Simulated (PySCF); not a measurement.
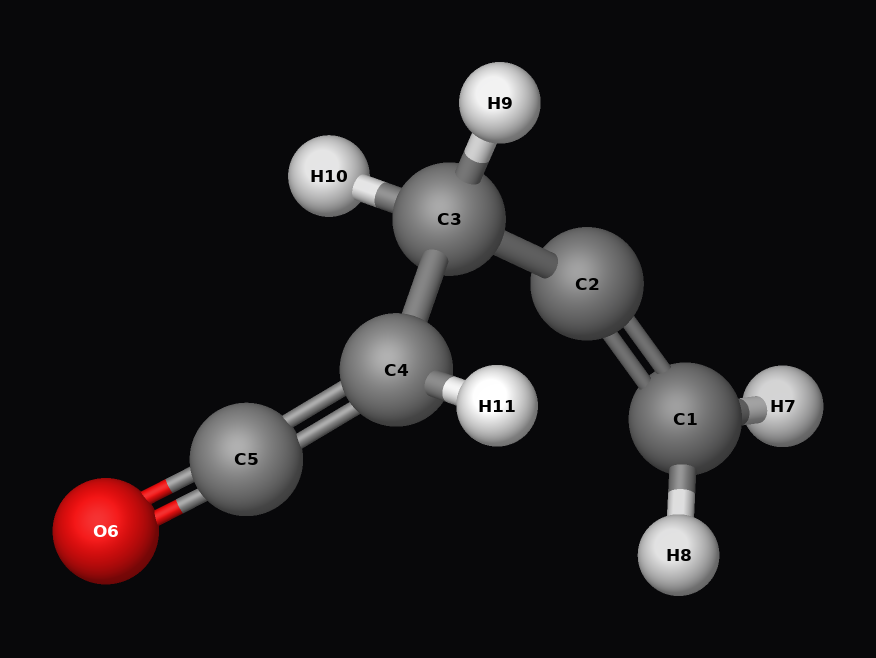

State: neutral, doublet. The computed structure is the end point of a GFN2-xTB optimisation. No frequency run is at hand to confirm it as a minimum. Level of theory: UKS B3LYP, pcH-1 on C H O, non-relativistic (PySCF 2.14.0).

Give the isotropic hyperfine couplings (Fermi-contact term alone) of C1, C2, C3, C4, C5, O6, H7, H8, H9, H10, H11.

```
atom  isotope  a_iso (MHz)
  C1      13C        −12.2
  C2      13C        219.0
  C3      13C         31.3
  C4      13C         77.2
  C5      13C          4.5
  O6      17O         −2.7
  H7       1H        121.4
  H8       1H        174.5
  H9       1H         21.5
 H10       1H         20.8
 H11       1H         −5.8
```

Cost: the PySCF run behind this (11 atoms in its input) needed 26 s (wall time) on one thread of AMD EPYC 7B13, with a peak memory of 0.78 GiB. The host was shared with other jobs, which can slow a run.
